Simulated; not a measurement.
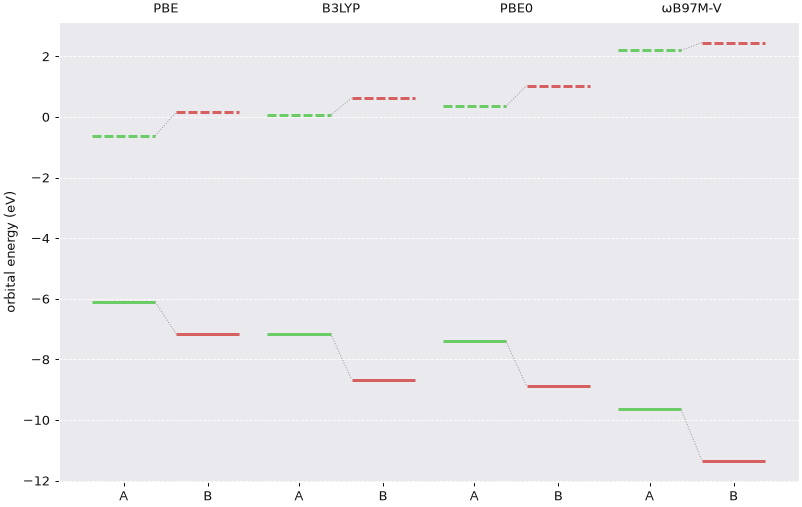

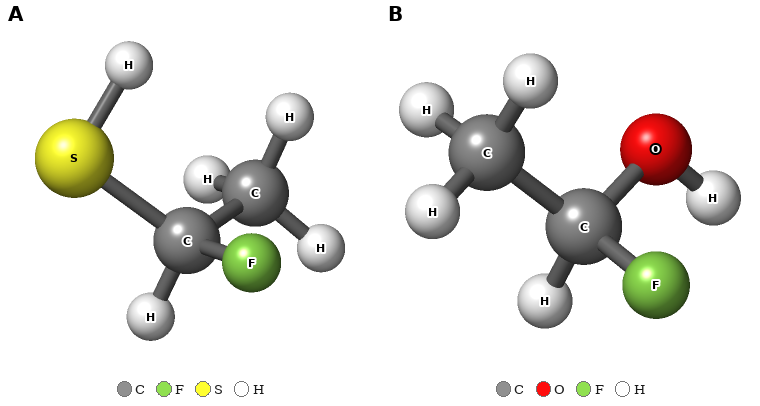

One change: A, C₂H₅FS (SMILES C[C@@H](F)S), becomes B, C₂H₅FO (SMILES C[C@@H](O)F). SH on C is replaced by OH. HOMO (solid) and LUMO (dashed) computed in def2-TZVPP at PBE0-D4/def2-TZVP geometries, both minima by their frequencies, gas phase. Empty levels above zero depend strongly on the basis.

Q: What does the change do to HOMO and LUMO?

A: PBE: the HOMO falls by 1.06 eV, the LUMO rises by 0.78 eV, and the separation goes from 5.49 to 7.32 eV. B3LYP: the HOMO falls by 1.52 eV, the LUMO rises by 0.57 eV, and the separation goes from 7.20 to 9.29 eV. PBE0: the HOMO falls by 1.50 eV, the LUMO rises by 0.69 eV, and the separation goes from 7.74 to 9.93 eV. ωB97M-V: the HOMO falls by 1.70 eV, the LUMO rises by 0.26 eV, and the separation goes from 11.85 to 13.81 eV.

Q: Do the functionals agree on the effect?

A: They agree on the direction for both levels; the HOMO shift lies between −1.70 and −1.06 eV and the LUMO shift between 0.26 and 0.78 eV, while the separations themselves differ by up to 6.5 eV between functionals.
